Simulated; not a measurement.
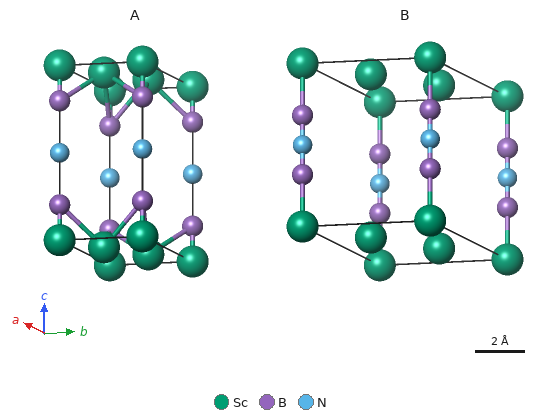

Two geometries of solid Sc3B2N (a generated structure, set up in P6/mmm) (coarse preliminary run), drawn at one scale. One is the start of a relaxation, the other its converged end. A ball-and-stick model of the cell of the calculation, seen from a free direction.

Computed with DFT PBE, scalar-relativistic, plane waves, PAW. Settings: plane-wave cutoff 420 eV; k-point mesh 6 × 6 × 2; occupations gaussian; smearing width 0.1 eV; collinear spin; cell and atoms relaxed; force threshold 0.04 eV/Å; at most 70 steps.

Which of the two is the end point?

Structure B is the relaxed one. After 15 accepted moves (18 points after the start) the energy has fallen by 30.826 eV per cell of the calculation. Largest force component: 13 eV/Å at the start, 0.0012 eV/Å at the end. Pressure: 98.51 GPa at the start and 0.04 GPa at the end. The SCF was repeated 3 times at an unchanged geometry on a basis and grid sized afresh for the cell, which shifted the energy by 1.318 eV per cell of the calculation at most. The largest moves relative to the cell, 0.84 Å, are those of B atoms. Sc and N stay in place. The drawn cell changes as follows: a = b 3.448 → 5.315 Å (+54.1 %), c 7.799 → 7.281 Å (−6.6 %); the volume changes by +121.8 %. Near-neighbour distances that change, for instance: B–Sc 2.540 → 3.845 Å, Sc–Sc 1.991 → 3.069 Å, B–N 2.322 → 1.324 Å, B–Sc 1.577 → 2.317 Å. New near contacts form: B–N (2.32 → 1.32 Å). Near contacts open: B–Sc (2.54 → 3.85 Å). The space group stays P6/mmm (No. 191). The program noted that the starting moments weren't kept.

Limits of the set-up: the k-point mesh may be coarse for a cell with partly filled bands.

Run time: the PBE cell relaxation behind this (6 atoms in its input) needed 98 s (wall time) on one thread of Intel Xeon 6975P-C (Granite Rapids), with a peak memory of 0.53 GiB. Launch command: `dft run input.yaml --threads 1 --pin off --max-ram 2560MiB --backend cpu --events-out ev --progress --plain --runs-dir out`. The host was shared, so the time is rough. The program was a development build.
